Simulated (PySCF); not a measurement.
# C4H4OSSi (SMILES C#CC(=C=S)[SiH2]O): what the fields show

```xyz
11

C    -1.1904   -2.1418   -0.1342
C    -0.9884   -0.9565   -0.1467
C    -0.6405    0.4012   -0.1293
C    -1.4446    1.4097   -0.2598
S    -2.2513    2.7377   -0.3865
Si    1.2401    0.7392    0.0732
O     1.8376   -0.3574    1.1019
H    -1.4317   -3.1619   -0.1418
H     1.8316    0.5965   -1.2578
H     1.4703    2.0103    0.7336
H     1.5728   -1.2744    1.0912
```

Geometry: GFN2-xTB.

Level of theory: CAM-B3LYP/def2-SVPD, SCF density, gas phase in PySCF.

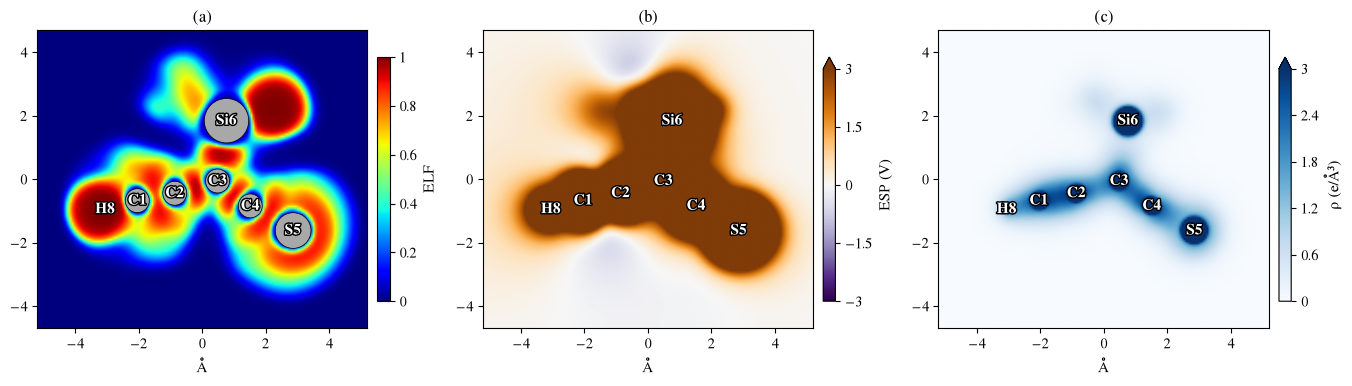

Figure 1. (a) ELF; (b) electrostatic potential; (c) total electron density on the plane of atoms C2, C3 and C4. Grey discs cover the atomic cores in the ELF map.

Describe what can be read from this map.

Atoms in the plane: C, S, Si and H.
C–C (1.20 Å): ρ is about 2.7 e/Å³ halfway; the ELF peaks at about 0.85 between the atoms: a multiple bond.
C–S (1.56 Å): ρ at the midpoint is about 1.8 e/Å³; the ELF peaks at about 0.90 between the atoms, as expected for localised, covalent bonding.
C–Si (1.92 Å): the density is about 0.85 e/Å³ at the midpoint; the ELF peaks at about 0.95 between the atoms; a covalent bond.
C–C (1.30 Å): ρ is about 2.4 e/Å³ halfway; the ELF peaks at about 0.90 between the atoms: a multiple bond.
C–H (1.05 Å): ρ is about 2.1 e/Å³ halfway; the ELF climbs to about 1 towards the hydrogen, as it does in any bond to H; an ordinary covalent bond to hydrogen.
The ELF also peaks beside S5, away from the bonds: lone-pair regions.
In this plane, outside the dense part of the molecule, the potential is most negative (−0.7 V) near O7, which lies off the plane.

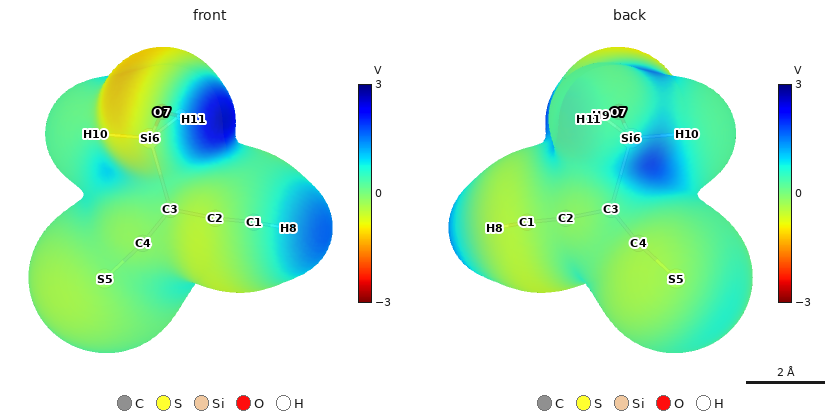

Figure 2. The electrostatic potential painted on the density surface at 0.002 e/bohr³, seen from the front and from behind; red is negative and blue positive.

Which sites attract a positive test charge, and which a negative one?

A positive charge is drawn to the negative regions and a negative charge to the positive ones. The most negative region (about −1.2 V) lies over O7, the most positive (about +2.5 V) over H11. O7 is a likely acceptor of a hydrogen bond.

What dipole moment does the calculation give?

Its dipole moment is 1.12 D.

Cost: the TDDFT CAM-B3LYP/def2-SVPD run behind this (11 atoms in its input) took 68 s of wall time on one thread of Arm Neoverse N1, with a peak memory of 0.82 GiB. The host was shared, so the time is rough.
